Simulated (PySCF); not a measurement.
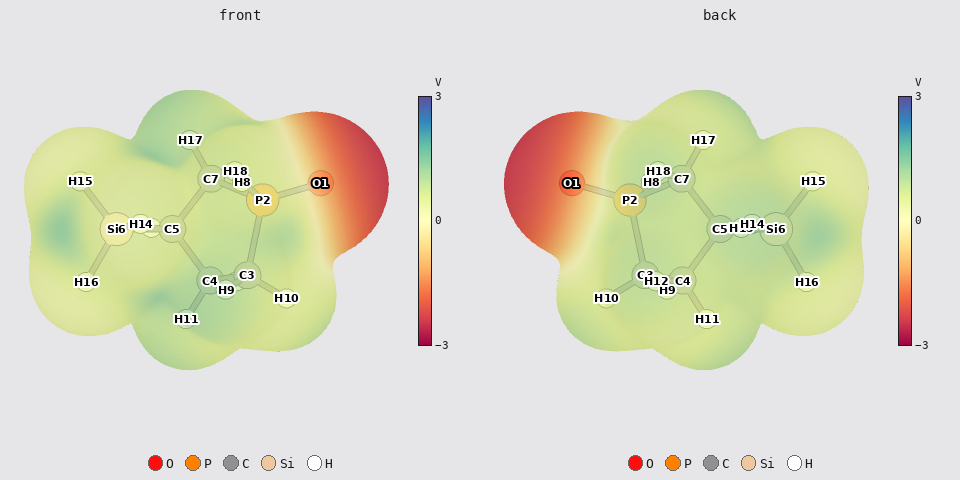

Figure. C$_{4}$H$_{11}$OPSi. The molecular electrostatic potential painted on the density surface at 0.002 e/bohr³, seen from the front and from behind; red is negative and blue positive.

Geometry: GFN2-xTB.

The calculation used PBE0/def2-SVPD, SCF density, gas phase (PySCF 2.14.0).

```yaml
atoms:
  - { symbol: O, position_ang: [-2.8929, 1.1941, 0.0745] }
  - { symbol: P, position_ang: [-1.5568, 0.8069, -0.3851] }
  - { symbol: C, position_ang: [-1.2039, -0.9966, -0.4810] }
  - { symbol: C, position_ang: [-0.1555, -1.2165, 0.6091] }
  - { symbol: C, position_ang: [0.7660, 0.0063, 0.6300] }
  - { symbol: Si, position_ang: [1.8990, 0.1015, -0.9005] }
  - { symbol: C, position_ang: [-0.1568, 1.2172, 0.7197] }
  - { symbol: H, position_ang: [-1.2294, 1.3302, -1.6370] }
  - { symbol: H, position_ang: [-0.8190, -1.2744, -1.4623] }
  - { symbol: H, position_ang: [-2.1234, -1.5527, -0.2927] }
  - { symbol: H, position_ang: [0.4052, -2.1386, 0.4455] }
  - { symbol: H, position_ang: [-0.6608, -1.2989, 1.5767] }
  - { symbol: H, position_ang: [1.3972, -0.0409, 1.5249] }
  - { symbol: H, position_ang: [1.1480, 0.3302, -2.1353] }
  - { symbol: H, position_ang: [2.8170, 1.2214, -0.6886] }
  - { symbol: H, position_ang: [2.6182, -1.1692, -0.9977] }
  - { symbol: H, position_ang: [0.3275, 2.1572, 0.4538] }
  - { symbol: H, position_ang: [-0.5884, 1.3290, 1.7211] }
```

Describe the electrostatic potential map.

Answer. The most negative region (about −2.4 V) lies over O1, the most positive (about +1.3 V) over Si6. O1 is a likely acceptor of a hydrogen bond.

What dipole moment does the calculation give?

Answer. Its dipole moment is 4.30 D.

The TDDFT PBE0/def2-SVPD run behind this (18 atoms in its input) took 2.3 min on one thread (processor not recorded).
